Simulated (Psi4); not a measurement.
# SiHCl2O2 (SMILES [O][Si](O)(Cl)Cl): a chain of runs, part 2 of 3

Psi4 1.11.

## Step 4: The singlet cation: a structure relaxation at wB97X-D/def2-SVPD (density fitting) (run 3)

Input file calc.in:

```
memory 1600 MB

molecule {
  1 1
  O
  Si 1 R2
  O 2 R3 1 A3
  Cl 2 R4 3 A4 1 D4
  Cl 2 R5 3 A5 1 D5
  H 3 R6 2 A6 1 D6

  R2 = 1.674445
  R3 = 1.636091
  A3 = 113.67647
  R4 = 2.035744
  A4 = 105.69261
  D4 = -124.26528
  R5 = 2.05057
  A5 = 113.75915
  D5 = 112.7639
  R6 = 0.960604
  A6 = 119.06568
  D6 = -51.02861
  units angstrom
  symmetry c1
}

set {
  basis def2-SVPD
  reference rks
  geom_maxiter 50
}

E = optimize('wb97x-d')
```

Run with:

```sh
$ psi4 calc.in calc.out -n 1
```

calc.out:

```text
Psi4 1.11 release

gradient() will perform analytic gradient computation.

   => Loading Basis Set <=

    Name: DEF2-SVPD
    Role: ORBITAL
    Keyword: BASIS

   => WB97X-D: Empirical Dispersion <=

    Chai and Head-Gordon Dispersion Correction

        s6 =       1.000000

         ---------------------------------------------------------
                                   SCF
                              RKS Reference
                        1 Threads,   1525 MiB Core
         ---------------------------------------------------------

  ==> Geometry <==

    Molecular point group: c1
    Full point group: C1

    Geometry (in Angstrom), charge = 1, multiplicity = 1:

       Center              X                  Y                   Z               Mass
    ------------   -----------------  -----------------  -----------------  -----------------
         O            0.034643452056    -0.333534859596    -1.852820265488    15.994914619570
         SI           0.034643452056    -0.333534859596    -0.178375265488    27.976926534650
         O            0.034643452056    -1.831912131279     0.478632582246    15.994914619570
         CL           1.654353537362     0.613854309237     0.611084445880    34.968852682000
         CL          -1.695947240494     0.714702870810     0.154927660257    34.968852682000
         H           -0.618134429472    -2.471361826824     0.182414471606     1.007825032230

  Running in c1 symmetry.

  Rotational constants: A =      0.10274  B =      0.06396  C =      0.05542 [cm^-1]
  Rotational constants: A =   3079.98090  B =   1917.55217  C =   1661.55211 [MHz]
  Nuclear repulsion =  362.663727912486138

  Charge       = 1
  Multiplicity = 1
  Electrons    = 64
  Nalpha       = 32
  Nbeta        = 32

  ==> Algorithm <==

  SCF Algorithm Type is DF.
  DIIS enabled.
  MOM disabled.
  Fractional occupation disabled.
  Guess Type is SAD.
  Energy threshold   = 1.00e-08
  Density threshold  = 1.00e-08
  Integral threshold = 1.00e-12

  ==> Primary Basis <==

  Basis Set: DEF2-SVPD
    Blend: DEF2-SVPD
    Number of shells: 54
    Number of basis functions: 132
    Number of Cartesian functions: 142
    Spherical Harmonics?: true
    Max angular momentum: 2

  ==> DFT Potential <==

   => LibXC <=

    Version 7.1.2

   => Composite Functional: WB97X-D <=

    wB97X-D Hyb-GGA Exchange-Correlation Functional

    Deriv               =              1
    GGA                 =           TRUE
    Meta                =          FALSE

    Exchange Hybrid     =           TRUE
    MP2 Hybrid          =          FALSE

   => Exchange-Correlation Functionals <=

    1.0000   wB97X-D range-separated functional

   => Exact (HF) Exchange <=

    0.7780            HF,LR [omega = 0.2000]
    0.2220               HF

   => LibXC Density Thresholds  <==

    XC_HYB_GGA_XC_WB97X_D:  1.00E-14

   => Molecular Quadrature <=

    Radial Scheme          =       TREUTLER
    Pruning Scheme         =           NONE
    Nuclear Scheme         =       TREUTLER

    Blocking Scheme        =         OCTREE
    BS radius alpha        =              1
    Pruning alpha          =              1
    Radial Points          =             75
    Spherical Points       =            302
    Total Points           =         130043
    Total Blocks           =           1057
    Max Points             =            256
    Max Functions          =            128
    Weights Tolerance      =       1.00E-15

   => Loading Basis Set <=

    Name: (DEF2-SVPD AUX)
    Role: JKFIT
    Keyword: DF_BASIS_SCF

  ==> Integral Setup <==

  DFHelper Memory: AOs need 0.220 GiB; user supplied 0.715 GiB.
  SCF_SUBTYPE=INCORE selected. In-core MEM_DF algorithm will be used.
  Using in-core AOs.

  ==> MemDFJK: Density-Fitted J/K Matrices <==

    J tasked:                   Yes
    K tasked:                   Yes
    wK tasked:                  Yes
    Omega:                2.000E-01
    Memory [MiB]:               731
    Algorithm:                 Core
    Schwarz Cutoff:           1E-12
    Mask sparsity (%):       1.3200
    Fitting Condition:        1E-10

   => Auxiliary Basis Set <=

  Basis Set: (DEF2-SVPD AUX)
    Blend: DEF2-UNIVERSAL-JKFIT
    Number of shells: 170
    Number of basis functions: 556
    Number of Cartesian functions: 671
    Spherical Harmonics?: true
    Max angular momentum: 4

  Cached 100.0% of DFT collocation blocks in 0.403 [GiB].

  Minimum eigenvalue in the overlap matrix is 4.3002204109E-04.
  Reciprocal condition number of the overlap matrix is 5.2599166295E-05.
    Using symmetric orthogonalization.

  ==> Pre-Iterations <==

  SCF Guess: Superposition of Atomic Densities via on-the-fly atomic UHF (no occupation information).

   -------------------------
    Irrep   Nso     Nmo
   -------------------------
     A        132     132
   -------------------------
    Total     132     132
   -------------------------

  ==> Iterations <==

                           Total Energy        Delta E     RMS |[F,P]|

[... 8 lines left out ...]
   @DF-RKS iter   8: -1360.03088998090516   -4.55468e-04   6.08679e-05 DIIS
[... 12 lines left out ...]
   @DF-RKS iter  21: -1360.03247181289271   -1.16323e-06   1.30127e-06 DIIS
[... 43 lines left out ...]
  @DF-RKS Final Energy: -1360.03247410272229
[... 154 lines left out ...]
	Measures of convergence in internal coordinates in au.
[... 171 lines left out ...]
   @DF-RKS iter   8: -1360.04690119880138   -1.96106e-05   8.12347e-06 DIIS
[... 12 lines left out ...]
   @DF-RKS iter  21: -1360.04692826952737   -3.73643e-09   6.38362e-08 DIIS
[... 26 lines left out ...]
    VV10 Nonlocal Energy =                  0.0000000000000000
[... 247 lines left out ...]
   @DF-RKS iter   1: -1359.99108124331292   -2.59811e-01   3.15143e-03 DIIS/ADIIS
[... 12 lines left out ...]
   @DF-RKS iter  14: -1360.10555035849075   -1.43245e-11   5.01358e-09 DIIS
[... 40 lines left out ...]
 Dipole Z            :         -1.1075265            1.0197605           -0.0877660
[... 233 lines left out ...]
   @DF-RKS iter   5: -1360.08185594334532   -1.03211e-03   1.16075e-04 DIIS/ADIIS
[... 12 lines left out ...]
   @DF-RKS iter  18: -1360.08235157831359   -2.83990e-10   3.74265e-08 DIIS
[... 40 lines left out ...]
 Dipole X            :         -1.0696894            0.0057170           -1.0639724
[... 233 lines left out ...]
   @DF-RKS iter   3: -1360.11437200008891   -2.80867e-03   2.94267e-04 DIIS/ADIIS
[... 12 lines left out ...]
   @DF-RKS iter  16: -1360.11525988954509   -3.41061e-12   4.08566e-09 DIIS
[... 40 lines left out ...]
 Dipole Z            :         -0.8456887            0.6571869           -0.1885018
[... 227 lines left out ...]
   @DF-RKS iter   5: -1359.52054779553987   -4.41148e-04   9.20320e-05 DIIS
[... 26 lines left out ...]
    Nuclear Repulsion Energy =            399.4421077656714942
[... 123 lines left out ...]
	   Step    Total Energy     Delta E     Max Force     RMS Force      Max Disp      RMS Disp
[... 118 lines left out ...]
   @DF-RKS iter   9: -1359.99789608835727   -3.37589e-08   4.11887e-07 DIIS
[... 26 lines left out ...]
    VV10 Nonlocal Energy =                  0.0000000000000000
[... 247 lines left out ...]
   @DF-RKS iter   1: -1360.09553045107305   -8.06558e-03   1.08864e-03 DIIS/ADIIS
[... 18 lines left out ...]
    Final Occupation by Irrep:
[... 126 lines left out ...]
	                                 ==> Convergence Check <==
[... 141 lines left out ...]
   @DF-RKS iter   7: -1360.12704226725555   -2.80521e-07   9.21207e-07 DIIS
[... 26 lines left out ...]
    Empirical Dispersion Energy =          -0.0013342411516251
[... 247 lines left out ...]
   @DF-RKS iter   0: -1360.14813217607252   -1.36015e+03   5.68901e-04
[... 23 lines left out ...]
  @DF-RKS Final Energy: -1360.13052577214444
[... 168 lines left out ...]
	                                 ==> Convergence Check <==
[... 135 lines left out ...]
   @DF-RKS iter   7: -1360.13633766117300   -1.59184e-09   9.37835e-08 DIIS
[... 26 lines left out ...]
    Total Energy =                      -1360.1363376613933269
[... 241 lines left out ...]
   @DF-RKS iter   2: -1360.13637103285896   -1.03748e-05   1.23957e-05 DIIS
[... 26 lines left out ...]
    One-Electron Energy =               -2598.2871989718287296
[... 124 lines left out ...]
	  Convergence Criteria     1.00e-06 *    3.00e-04 *             o    1.20e-03 *             o
[... 117 lines left out ...]
  Energy and wave function converged.
[... 83 lines left out ...]
    Weights Tolerance      =       1.00E-15
[... 184 lines left out ...]
   @DF-RKS iter   6: -1360.13640855279891   -3.15981e-09   1.53407e-07 DIIS
[... 26 lines left out ...]
    VV10 Nonlocal Energy =                  0.0000000000000000
[... 241 lines left out ...]
   @DF-RKS iter   1: -1360.13640956464019   -7.13876e-04   2.40909e-05 DIIS
[... 26 lines left out ...]
    Nuclear Repulsion Energy =            368.4967800559437592
[... 123 lines left out ...]
	   Step    Total Energy     Delta E     Max Force     RMS Force      Max Disp      RMS Disp
[... 118 lines left out ...]
   @DF-RKS iter   9: -1360.13642148683857   -1.61435e-11   8.89652e-09 DIIS
[... 40 lines left out ...]
 Dipole Z            :         -0.6841762            0.7865248            0.1023486
[... 215 lines left out ...]
   @DF-RKS iter   5: -1360.13642162470137   -4.14821e-09   1.98859e-07 DIIS
[... 46 lines left out ...]
    Total Energy =                      -1360.1364216253152790
[... 1 line left out ...]
Computation Completed

Properties will be evaluated at   0.000000,   0.000000,   0.000000 [a0]

Properties computed using the SCF density matrix

 Multipole Moments:

 ------------------------------------------------------------------------------------
     Multipole            Electronic (a.u.)      Nuclear  (a.u.)        Total (a.u.)
 ------------------------------------------------------------------------------------

 L = 1.  Multiply by 2.5417464519 to convert [e a0] to [Debye]
 Dipole X            :         -0.9855678            0.8272387           -0.1583291
 Dipole Y            :          2.6998552           -3.5697105           -0.8698553
 Dipole Z            :         -0.6830670            0.7868579            0.1037910
 Magnitude           :                                                    0.8902184

 ------------------------------------------------------------------------------------

	total time  =          6 seconds =       0.10 minutes

         ------------------------------------------------------------
                                   SCF GRAD
         ------------------------------------------------------------

  ==> Geometry <==

    Molecular point group: c1
    Full point group: C1

    Geometry (in Angstrom), charge = 1, multiplicity = 1:

       Center              X                  Y                   Z               Mass
    ------------   -----------------  -----------------  -----------------  -----------------
         O            0.364428607504    -0.325626633875    -1.404689626541    15.994914619570
         SI           0.364428607504    -0.325626633875     0.252650057575    27.976926534650
         O            0.364428607504    -1.670388987462     1.087814830764    15.994914619570
         CL           0.736943619693     1.334379587461     1.230288486263    34.968852682000
         CL          -1.369175269814    -0.086755845446    -1.309325380875    34.968852682000
         H            0.252835683418    -2.571715226280     0.757912041733     1.007825032230

  Nuclear repulsion =  368.517959551061779

   => Molecular Quadrature <=

    Radial Scheme          =       TREUTLER
    Pruning Scheme         =           NONE
    Nuclear Scheme         =       TREUTLER

    Blocking Scheme        =         OCTREE
    BS radius alpha        =              1
    Pruning alpha          =              1
    Radial Points          =             75
    Spherical Points       =            302
    Total Points           =         130023
    Total Blocks           =           1054
    Max Points             =            256
    Max Functions          =            129
    Weights Tolerance      =       1.00E-15

  -Total Gradient:
     Atom            X                  Y                   Z
    ------   -----------------  -----------------  -----------------
       1        0.000062481695     0.000150653099    -0.000347059467
       2       -0.000101976688    -0.000004933831    -0.000111781626
       3       -0.000082107030     0.000304734293     0.000075430694
       4        0.000035685336     0.000219239680    -0.000098761110
       5        0.000035894696     0.000097968712     0.000071796483
       6        0.000085382357     0.000070266075    -0.000274185826

	total time  =          3 seconds =       0.05 minutes

    			-----------------------------------------

    			 OPTKING 3.0: for geometry optimizations

    			        with contributions from

    			-----------------------------------------

	                            ===> Fragment 1 <==

	 Z (Atomic Numbers)          Masses                          Geom
	       8.000000            15.994915          0.68867026 -0.61534516 -2.65447869
	      14.000000            27.976927          0.68867026 -0.61534516  0.47743941
	       8.000000            15.994915          0.68867026 -3.15657771  2.05567211
	      17.000000            34.968853          1.39262161  2.52161197  2.32490829
	      17.000000            34.968853         -2.58736628 -0.16394479 -2.47426638
	       1.000000             1.007825          0.47779020 -4.85983745  1.43224619

	 - Coordinate -           - BOHR/RAD -       - ANG/DEG -
	 R(1,2)           =         3.131918           1.657340
	 R(2,3)           =         2.991435           1.582999
	 R(2,4)           =         3.707990           1.962184
[... 11 lines of this table left out ...]
	 D(5,2,3,6)       =         0.818389          46.890207

	        --- Internal Coordinate Step in ANG or DEG, aJ/ANG or AJ/DEG ---
	-------------------------------------------------------------------------------
	           Coordinate      Previous         Force          Change          New
	           ----------      --------        ------          ------        ------
	               R(1,2)       1.65734       -0.00188       -0.00012       1.65722
	               R(2,3)       1.58300        0.00050       -0.00016       1.58283
	               R(2,4)       1.96218       -0.00067       -0.00024       1.96194
[... 11 lines of this table left out ...]
	           D(5,2,3,6)      46.89021       -0.00001       -0.05034      46.83986
	-------------------------------------------------------------------------------

	                                 ==> Convergence Check <==

	Measures of convergence in internal coordinates in au.

	Criteria marked as inactive (o), active & met (*), and active & unmet ( ).

	----------------------------------------------------------------------------------------------
	   Step    Total Energy     Delta E     Max Force     RMS Force      Max Disp      RMS Disp
	----------------------------------------------------------------------------------------------
	  Convergence Criteria     1.00e-06 *    3.00e-04 *             o    1.20e-03 *             o
	----------------------------------------------------------------------------------------------
	    25   -1360.13642163   -1.38e-07 *    2.29e-04 *    1.23e-04 o    2.37e-03      9.43e-04 o  ~
	----------------------------------------------------------------------------------------------

Next Geometry in Ang
	Fragment 1 (Ang)

	    O   0.3638466373  -0.3258042261  -1.4048684076
	   Si   0.3643792046  -0.3257537237   0.2523548328
	    O   0.3651700978  -1.6704056478   1.0873860028
	   Cl   0.7365071772   1.3337403831   1.2305215926
	   Cl  -1.3694369968  -0.0850544635  -1.3104665208
	    H   0.2534237358  -2.5724560615   0.7597229091

    Final optimized geometry and variables:
    Molecular point group: c1
    Full point group: C1

    Geometry (in Angstrom), charge = 1, multiplicity = 1:

    O
    SI            1          R2
    O             2          R3      1          A3
    CL            2          R4      3          A4      1          D4
    CL            2          R5      3          A5      1          D5
    H             3          R6      2          A6      1          D6

    A3        =  121.8423519397
    A4        =  117.1174219814
    A5        =  115.9651267790
    A6        =  127.7545504923
    D4        = -167.6845627607
    D5        =   55.2894097945
    D6        =   -8.3992026498
    R2        =    1.6573396841
    R3        =    1.5829990480
    R4        =    1.9621837290
    R5        =    2.3456787775
    R6        =    0.9662700553

    Psi4 run time: 0:04:47.37

[set-up sections that repeat, and orbital energies of the middle runs, are left out above]
```

On the terminal:

```text
Optimizer: Optimization complete!
```

It took 4.8 min on 1 thread of Intel Xeon Platinum 8375C at 2.90GHz (Ice Lake), shared host; peak memory 0.95 GiB.

Step by step:

| step | energy from the first frame kept (eV) | largest force (eV/Å) |
| --- | --- | --- |
| 0 | 0.0000 | 1.4647 |
| 1 | -0.3933 | 2.6805 |
| 2 | -1.9885 | 6.7279 |
| 3 | -1.3572 | 2.9473 |
| 4 | -2.2527 | 2.5832 |
| 5 | 13.9280 | 95.1328 |
| 6 | 0.9409 | 26.2738 |
| 7 | -2.0209 | 7.8331 |
| 8 | -2.5733 | 2.9208 |
| 9 | -2.6681 | 2.3498 |
| 10 | -2.7930 | 0.7121 |
| 11 | -2.8061 | 0.6545 |
| 12 | -2.8112 | 0.3814 |
| 13 | -2.8156 | 0.2846 |
| 14 | -2.8171 | 0.2561 |
| 15 | -2.8205 | 0.2936 |
| 16 | -2.8236 | 0.3197 |
| 17 | -2.8253 | 0.2414 |
| 18 | -2.8263 | 0.1448 |
| 19 | -2.8272 | 0.0746 |
| 20 | -2.8277 | 0.0682 |
| 21 | -2.8282 | 0.0382 |
| 22 | -2.8285 | 0.0453 |
| 23 | -2.8286 | 0.0240 |
| 24 | -2.8286 | 0.0197 |

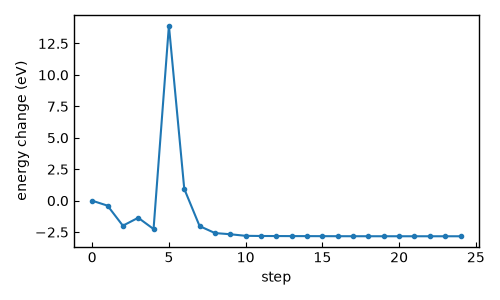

Energy along the run.

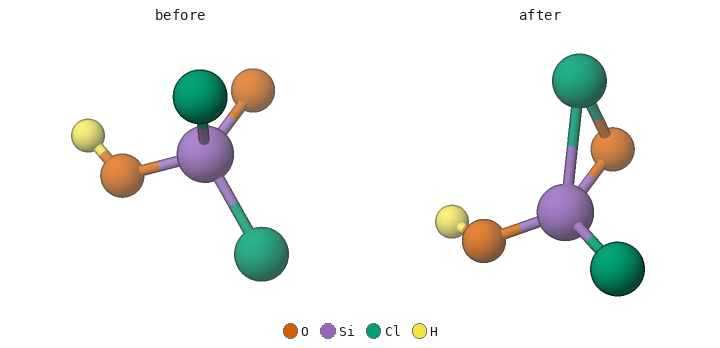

Before and after, at one scale.

After the run. Bond lengths: O1–Si2 1.657 Å, Si2–O3 1.583 Å, Si2–Cl4 1.962 Å, O1–Cl5 1.753 Å, O3–H6 0.966 Å. Angles: O1–Si2–O3 121.8°, O1–Si2–Cl4 119.9°, O3–Si2–Cl4 117.1°, Si2–O1–Cl5 86.9°, Si2–O3–H6 127.8°.

## Step 5: The singlet anion: the energy at wB97X-D/def2-SVPD (density fitting) (run 4)

Input file calc.dat:

```
memory 1.6 GB

molecule {
  -1 1
  O
  Si 1 R2
  O 2 R3 1 A3
  Cl 2 R4 3 A4 1 D4
  Cl 2 R5 3 A5 1 D5
  H 3 R6 2 A6 1 D6

  R2 = 1.674445
  R3 = 1.636091
  A3 = 113.67647
  R4 = 2.035744
  A4 = 105.69261
  D4 = -124.26528
  R5 = 2.05057
  A5 = 113.75915
  D5 = 112.7639
  R6 = 0.960604
  A6 = 119.06568
  D6 = -51.02861
  symmetry c1
}

set globals {
  basis def2-SVPD
  reference rks
}

e_tot, wfn = energy("wb97x-d", return_wfn=True)
print_variables()
```

Run with:

```sh
$ psi4 -i calc.dat -o calc.out -n 1
```

calc.out (excerpt; [...] marks lines left out):

```text
[...]
  Running in c1 symmetry.
[...]
  Nuclear repulsion =  362.663727912486138
[...]
  Multiplicity = 1
[...]
  Nalpha       = 33
  Nbeta        = 33
[...]
    Number of basis functions: 132
[...]
   @DF-RKS iter   1: -1360.21868566620446   -2.16454e-01   7.67701e-03 DIIS/ADIIS
[...]
   @DF-RKS iter  10: -1360.64895757818977   -5.72813e-08   3.13399e-07 DIIS
[...]
  @DF-RKS Final Energy: -1360.64895757818977
   => Energetics <=
    Nuclear Repulsion Energy =            362.6637279124861379
    One-Electron Energy =               -2615.1188603473970034
    Two-Electron Energy =                 960.8467371130539050
    DFT Exchange-Correlation Energy =     -69.0391190171750537
    Empirical Dispersion Energy =          -0.0014432391575826
    VV10 Nonlocal Energy =                  0.0000000000000000
    Total Energy =                      -1360.6489575781897656
[...]
```

Wall time 9 s (1 thread of Intel Xeon Platinum 8375C at 2.90GHz (Ice Lake), shared host); peak memory 0.86 GiB.

[end of part 2 of 3]
